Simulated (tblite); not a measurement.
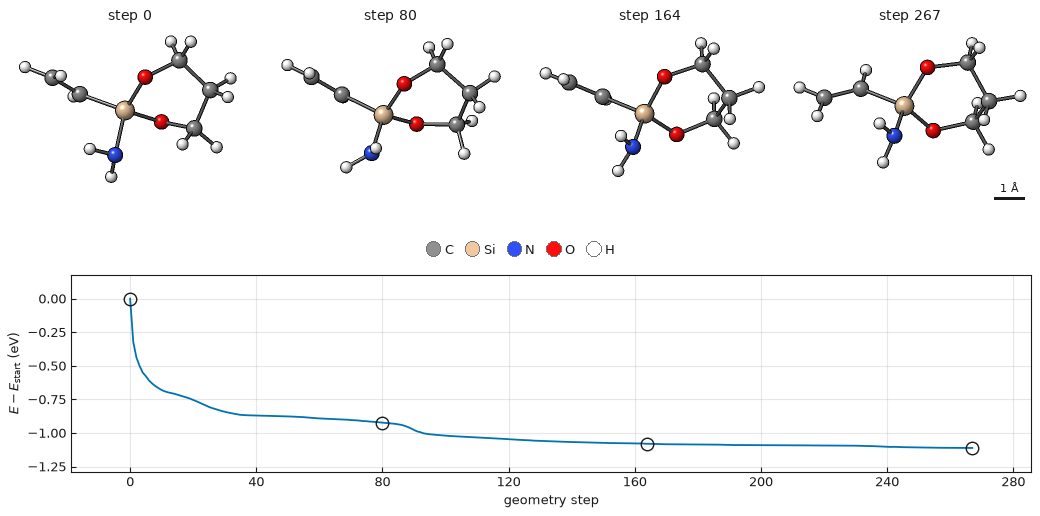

Frames of a relaxation of C$_{5}$H$_{11}$NO$_{2}$Si, marked on the history of the run. The picture is a ball-and-stick view, seen face on.

Level of theory: GFN2-xTB geometry optimisation, gas phase in tblite. 

Question: Describe the path.

Answer: The largest move after the best rigid fit is that of an H atom, 1.91 Å. By element the largest moves are H 1.91 Å, N 0.99 Å, C 0.87 Å, O 0.56 Å, Si 0.31 Å. Near-neighbour distances that change, for instance: O–Si 1.723 → 1.637 Å, N–Si 1.796 → 1.733 Å, C–Si 1.823 → 1.884 Å, H–N 1.057 → 1.007 Å. Among the angles between lasting bonds that change: Si–O–C 102.6° → 121.4°, Si–N–H 104.6° → 116.7°, Si–N–H 107.2° → 116.8°. Among other motions, torsion angles change about C–O by about 105°, C–C by about 105°, C–Si by about 75°. After 267 geometry steps the energy has fallen by 1.111 eV. From step 0 to 80: H atoms move most (1.27 Å), energy −0.923 eV. From step 80 to 164: H atoms move most (0.94 Å), energy −0.157 eV. From step 164 to 267: an H atom moves most (1.31 Å), energy −0.031 eV.

```csv
step,"E − E(0), eV"
0,0.0000
1,-0.3236
2,-0.4384
3,-0.5007
4,-0.5505
5,-0.5771
6,-0.6098
7,-0.6321
8,-0.6509
9,-0.6663
10,-0.6800
24,-0.7952
37,-0.8680
51,-0.8775
64,-0.8962
78,-0.9191
91,-0.9883
105,-1.0267
118,-1.0434
132,-1.0605
145,-1.0703
159,-1.0771
172,-1.0842
186,-1.0864
199,-1.0900
213,-1.0920
226,-1.0938
240,-1.1029
253,-1.1093
267,-1.1114
```

Time and hardware: the GFN2-xTB geometry optimisation behind this (20 atoms in its input) needed 3.8 s (wall time) on one thread of Intel Xeon Platinum 8259CL, with a peak memory of 0.18 GiB. The host was shared, so the time is rough.
